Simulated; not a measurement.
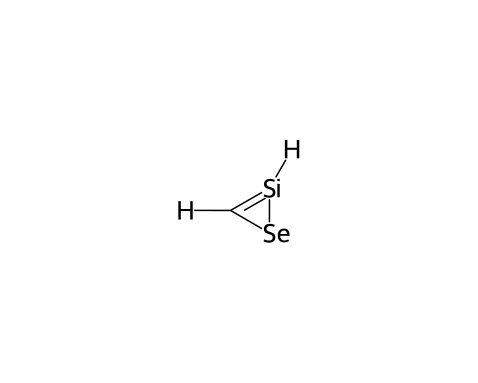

Simulated data, not a measurement (program: the program).

Write the SMILES.

Answer. C1=[SiH][Se]1

What is the molecular formula?

Answer. CH2SeSi.

An optimisation with PBE0-D4/def2-TZVP gave a structure of which point group?

Answer. Cs.

Timing: the PBE0-D4/def2-TZVP relaxation behind this (5 atoms in its input) took 40 s (wall time) on 2 threads of Arm Neoverse V1. The host was shared, so the time is rough. The program was a development build.
